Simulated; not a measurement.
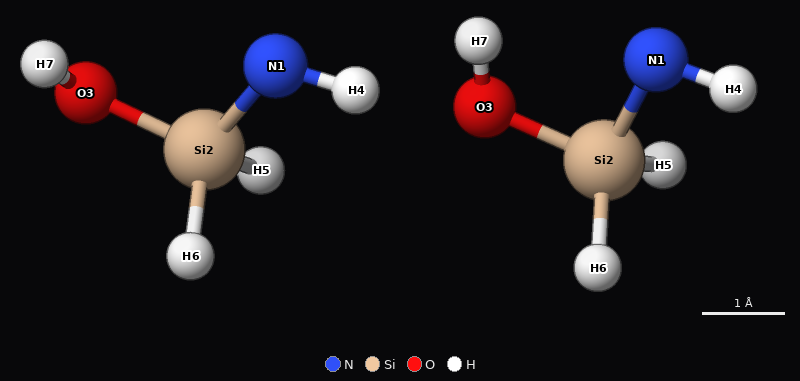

Two geometries of SiNH$_{4}$O (multiplicity 2) (coarse preliminary run), drawn at one scale. One is the start of a relaxation, the other its converged end. A ball-and-stick model, seen at a tilt.

All numbers below come from UKS PBE-D4/def2-SVP. (force threshold 0.03 eV/Å; at most 200 steps)

Which geometry has the lower energy?

Answer. The left one is the relaxed one. The start comes from a force field. Over 10 accepted moves (13 points after the start) the energy falls by 31.3 kJ/mol. Largest force component: 2.3 eV/Å at the start, 0.0045 eV/Å at the end. The line search rejected the trial steps at points 4, 8, 11 of the run, counted from 0. The largest move after the best rigid fit is that of H7, 0.51 Å. Largest moves by element: H 0.51 Å, O 0.28 Å, N 0.27 Å, Si 0.13 Å. Among the contacts that change: Si2–O3 1.624 → 1.672 Å, N1–Si2 1.737 → 1.760 Å, Si2–H6 1.497 → 1.518 Å, Si2–H5 1.494 → 1.504 Å. Bond angles that change, for instance: N1–Si2–O3 96.6° → 110.6°, Si2–N1–H4 101.8° → 112.9°, N1–Si2–H6 111.9° → 104.4°. Among other motions, groups turn about Si2–O3 by about 45°. The run took about 40 core-seconds on a shared host.
